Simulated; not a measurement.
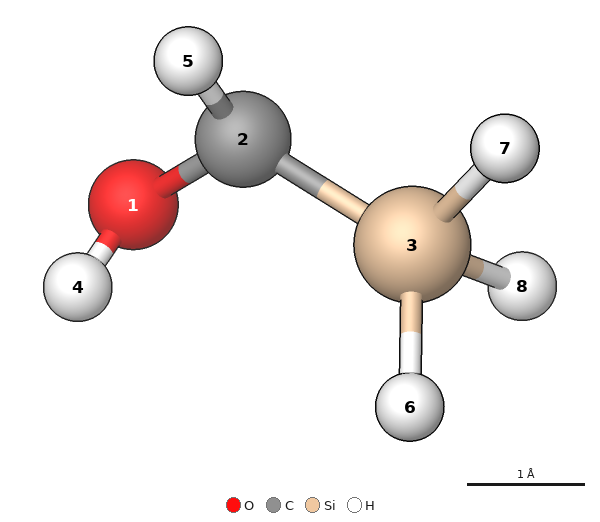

Numbered structure. State: charge −1, singlet. Computed geometry: PBE0-D4/def2-TZVPD optimisation. No frequency run is at hand to confirm it as a minimum.

> What is the geometry at O1?

O1 has 2 neighbours (C2 at 1.45, H4 at 0.96 Å); the arrangement is bent.

> Which bond is the longest?

C2–Si3, 1.780 Å.

Cost: the PBE0-D4/def2-TZVPD run behind this (8 atoms in its input) took 50 s on 2 threads of Intel Xeon Platinum 8175M. The host was shared, and the program was a development build.
